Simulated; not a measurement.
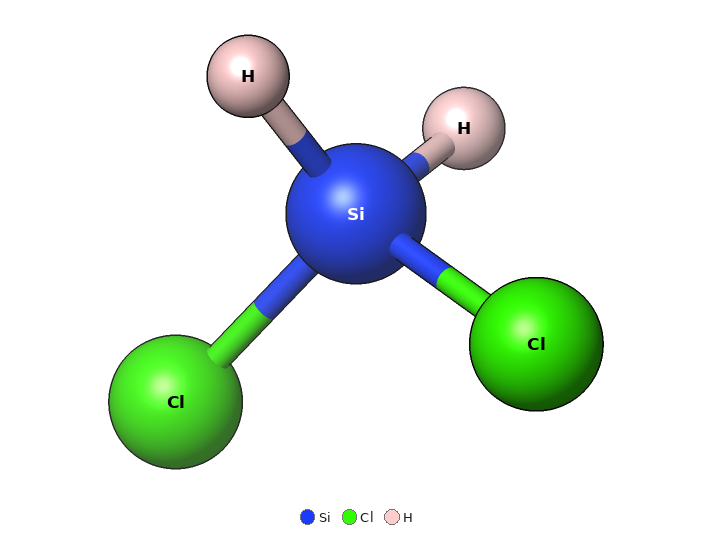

The picture shows a molecular structure as a ball-and-stick model. Every bond is drawn as one stick, whatever its order.

The geometry was computed by an optimisation with PBE0-D4/def2-TZVP.

### Which formula does it have?

Cl₂H₂Si, 5 atoms: 2 chlorine, 2 hydrogen and 1 silicon.

### How many atoms are distinct by symmetry?

3: 1 Si, 2 Cl, 2 H.

### Count the bonded pairs by element.

2 Cl–Si, 2 Si–H. Sticks follow a distance rule.

### What is the point group of this geometry?

C2v.

Run time: the PBE0-D4/def2-TZVP relaxation behind this (5 atoms in its input) took 2.8 s (wall time) on 8 threads of Arm Neoverse V1. The host was shared, so the time is rough. The program was a development build.
